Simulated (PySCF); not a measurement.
## Electronic structure of CH₈BN₃Si₂ (SMILES N#C[SiH2]N([SiH3])BN) in real space

Input

```
{"job": {"kind": "nmr", "xc": "revPBE", "basis": "pcSseg-1", "pop": false}, "charge": 0, "multiplicity": 1}
N      0.744232     2.490831     2.254419
C      0.119053     1.909107     1.490701
Si    -0.890635     0.964825     0.238087
N     -0.136713    -0.597241    -0.141907
Si    -0.869214    -2.142672     0.192695
B      1.098348    -0.327973    -0.721460
N      1.265828     1.138365    -0.869865
H     -1.288731     1.757923    -0.920311
H     -2.099118     0.568369     0.986769
H     -2.144018    -2.183163    -0.530937
H     -1.075517    -2.250492     1.638337
H      0.043604    -3.173747    -0.296404
H      1.891788    -1.133775    -1.030230
H      1.226104     1.466197    -1.826802
H      2.114991     1.513447    -0.463092
```

Command:

```sh
OMP_NUM_THREADS=1 python ens_run.py task.json out
```

Geometry: GFN2-xTB.

Computed with revPBE/pcSseg-1, SCF density, gas phase, non-relativistic in PySCF.

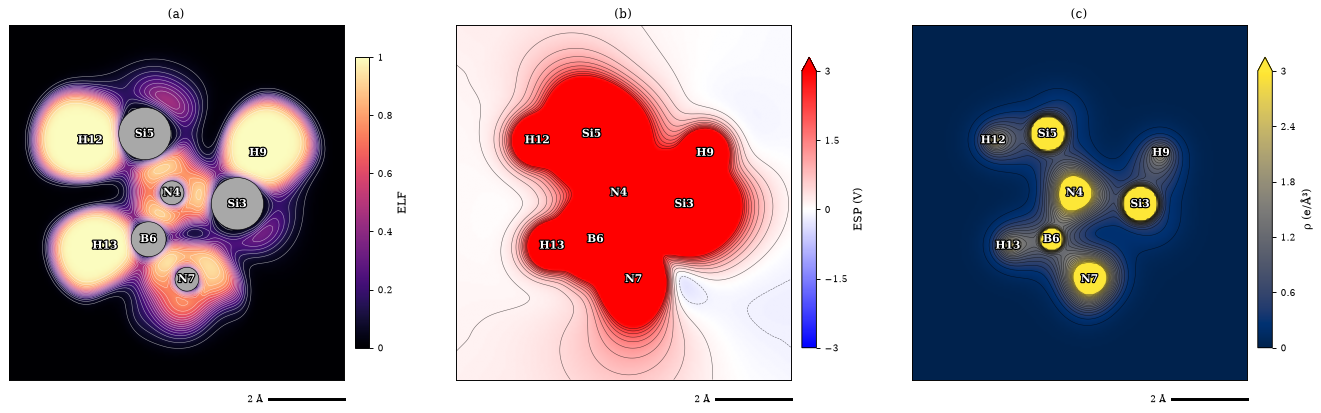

Figure 1. (a) electron localisation function; (b) electrostatic potential; (c) electron density on the plane of atoms Si3, N4 and Si5. Grey discs cover the atomic cores in the ELF map.

### What does the map show?

Atoms in the plane: Si, N, B and H.
B–N (1.39 Å): ρ is about 1.9 e/Å³ halfway; the ELF peaks at about 0.90 between the atoms, as expected for a polar covalent bond.
Si–N (1.74 Å): ρ is about 1 e/Å³ halfway; the ELF peaks at about 0.90 between the atoms (a shared but strongly polarised pair).
B–N (1.48 Å): ρ is about 1.7 e/Å³ halfway; the ELF peaks at about 0.95 between the atoms: a polar covalent bond.
B–H (1.17 Å): ρ is about 1.3 e/Å³ halfway; the ELF climbs to about 1 towards the hydrogen, as it does in any bond to H; an ordinary covalent bond to hydrogen.
In this plane, outside the dense part of the molecule, the potential is most negative (−0.3 V) near N7.

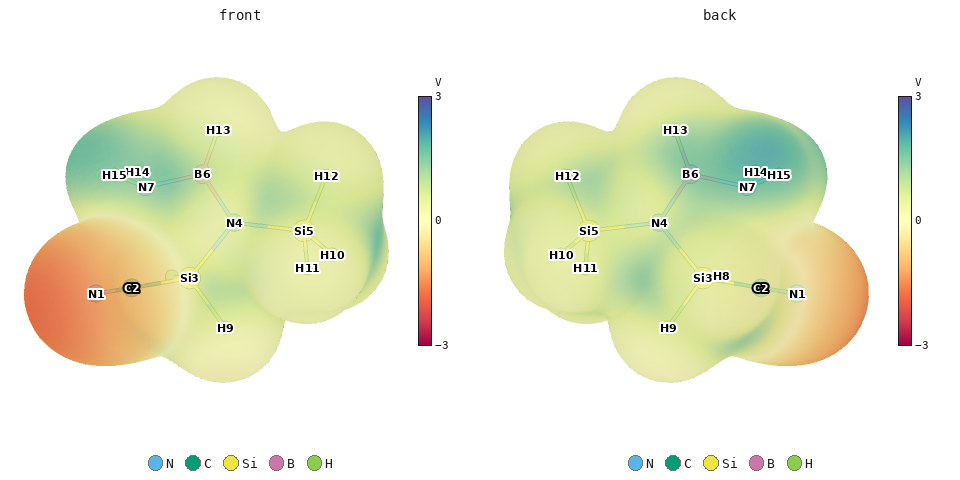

Figure 2. The molecular electrostatic potential painted on the density surface at 0.002 e/bohr³, seen from the front and from behind; red is negative and blue positive.

### Which sites attract a positive test charge, and which a negative one?

A positive charge is drawn to the negative regions and a negative charge to the positive ones. The most negative region (about −1.9 V) lies over N1, the most positive (about +2.0 V) over H14. N1 is a likely acceptor of a hydrogen bond.

Time and hardware: the revPBE/pcSseg-1 NMR shielding run behind this (15 atoms in its input) took 33 s of wall time on one thread of Arm Neoverse V2, with a peak memory of 0.67 GiB. The host was shared with other jobs.
